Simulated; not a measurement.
## Electronic structure of C₂H₈ClNSSi (SMILES C[Si](N)(S)CCl) in real space

Input

```
crystal:
  periodic: [false, false, false]
  atoms:
    - { symbol: C, position_ang: [-0.8828, -0.8568, 1.0452] }
    - { symbol: Si, position_ang: [0.206, -0.1435, -0.2636] }
    - { symbol: "N", position_ang: [1.7793, -0.6158, 0.052] }
    - { symbol: S, position_ang: [-0.1656, -1.1397, -2.1048] }
    - { symbol: C, position_ang: [0.0299, 1.6763, -0.5223] }
    - { symbol: Cl, position_ang: [0.345, 2.5462, 1.0296] }
    - { symbol: H, position_ang: [-0.6726, -0.3957, 2.0236] }
    - { symbol: H, position_ang: [-0.8172, -1.8844, 1.1011] }
    - { symbol: H, position_ang: [-1.9696, -0.5481, 0.8499] }
    - { symbol: H, position_ang: [1.8916, -1.6292, 0.0347] }
    - { symbol: H, position_ang: [2.0677, -0.3531, 1.0332] }
    - { symbol: H, position_ang: [-1.4972, -0.7486, -2.185] }
    - { symbol: H, position_ang: [-1.0331, 1.9788, -0.8359] }
    - { symbol: H, position_ang: [0.7056, 2.0844, -1.2287] }
basis:
  gaussian: { orbitals: def2-SVP }
hamiltonian:
  xc: b3lyp
relax:
  f_tol: 0.015
  max_steps: 40
output:
  orbitals: {}
```

Command:

```sh
dft run input.yaml --threads 2 --pin off --max-ram 3072MiB --backend cpu --events-out ev --progress --plain --runs-dir out
```

The fields are those of the relaxed geometry.

These are results of an electronic-structure code, RKS B3LYP/def2-SVP, not measurements.

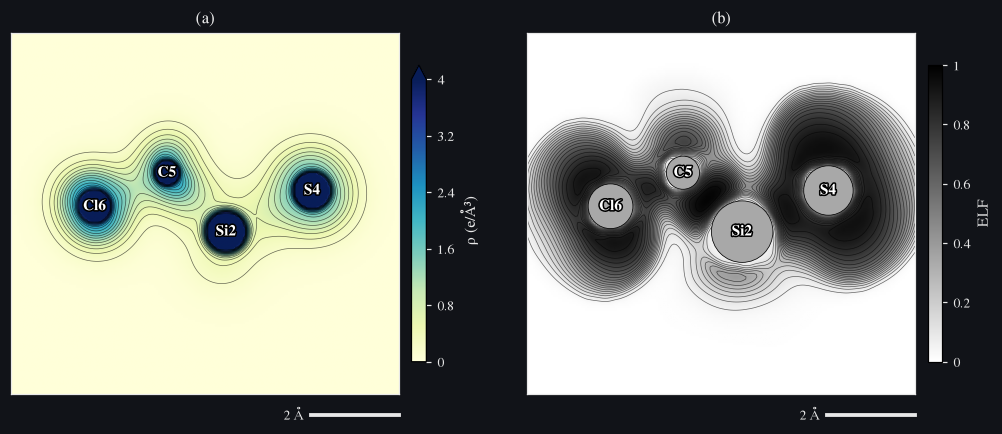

Figure 1. (a) total electron density; (b) ELF on the plane of atoms S4, Si2 and C5. Grey discs cover the atomic cores in the ELF map.

> What does the map show?

- Atoms in the plane: Si, S, C and Cl.
- C–Cl (1.83 Å): ρ at the midpoint is about 1.2 e/Å³; the ELF peaks at about 0.85 between the atoms; localised, covalent bonding.
- C–Si (1.90 Å): ρ is about 0.95 e/Å³ halfway; the ELF peaks at about 1 between the atoms, as expected for localised, covalent bonding.
- Si–S (2.17 Å): ρ at the midpoint is about 0.78 e/Å³; the ELF peaks at about 0.95 between the atoms (a covalent bond).
- The ELF also peaks beside Cl6 and S4, away from the bonds: lone-pair regions.

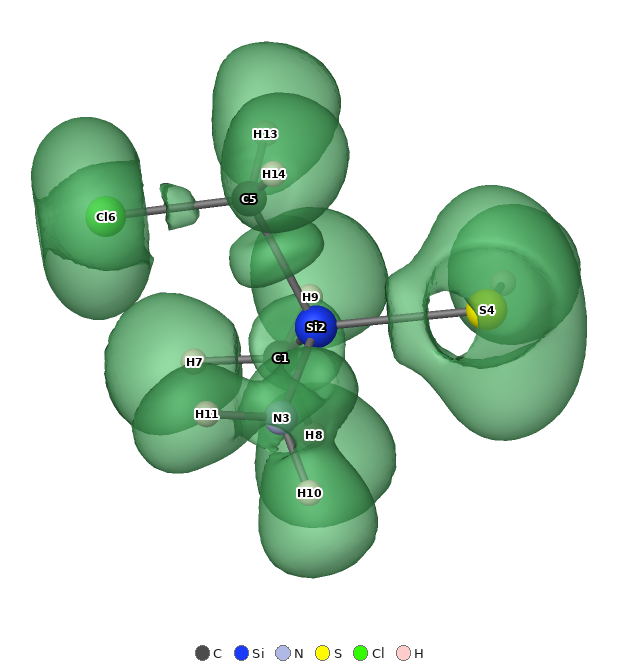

Figure 2. Isosurface of the electron localisation function at 0.8 (green), seen at an oblique angle. Only the valence region is drawn (cores and ρ < 0.01 e/Å³ removed).

> Where are the electrons localised?

At this value the surface marks out one region between bonded C–Cl atoms (shared pairs), two regions between bonded C–Si atoms (shared pairs), six regions around hydrogen nuclei, one region on S in which the atom's valence shell and bonds are merged, one region wrapped around Cl (its lone pairs, merged into a ring or cap) and one joined region spread over several atoms (H, N), in which their bonds and any lone pairs are merged.


Si–N (1.73 Å): the ELF peaks at about 0.95 between the atoms (a polar covalent bond).

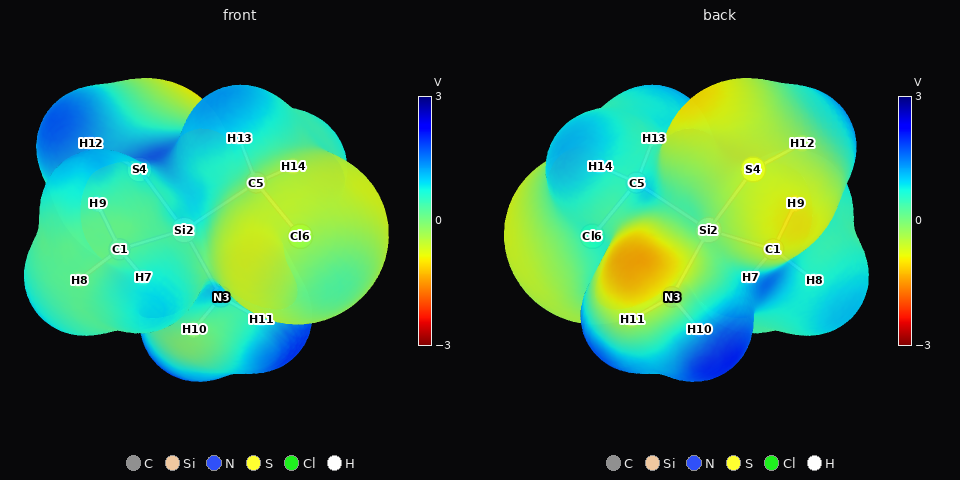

Figure 3. The electrostatic potential painted on the density surface at 0.004 e/bohr³, seen from the front and from behind; red is negative and blue positive.

> Which sites attract a positive test charge, and which a negative one?

A positive charge is drawn to the negative regions and a negative charge to the positive ones. The most negative region (about −1.4 V) lies over N3, the most positive (about +2.1 V) over H10. Cl6 shows a σ-hole: about +0.4 V at the tip opposite its bond, against about −0.3 V on its flanks. N3 is a likely acceptor of a hydrogen bond.

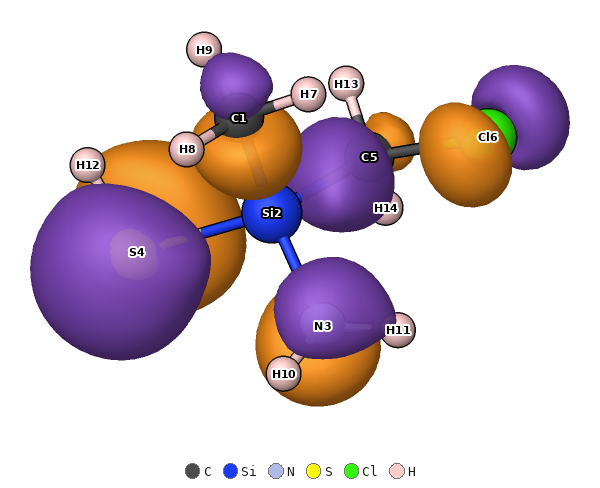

Figure 4. The HOMO at ±0.1 Å⁻³ᐟ² (orange and purple are the two phases), seen at a tilt.

> What is the character of this orbital?

Its weight (Hirshfeld) is mainly on S4 (about 50 %), N3 (about 15 %), Cl6 (about 10 %) and Si2 (about 10 %); largely a combination of lone pairs on S4, N3 and Cl6. Its energy is −6.74 eV.

Run time: the B3LYP/def2-SVP relaxation behind this (14 atoms in its input) took 56 s on 2 threads of Arm Neoverse V1, with a peak memory of 0.37 GiB. The host was shared, and the program was a development build.
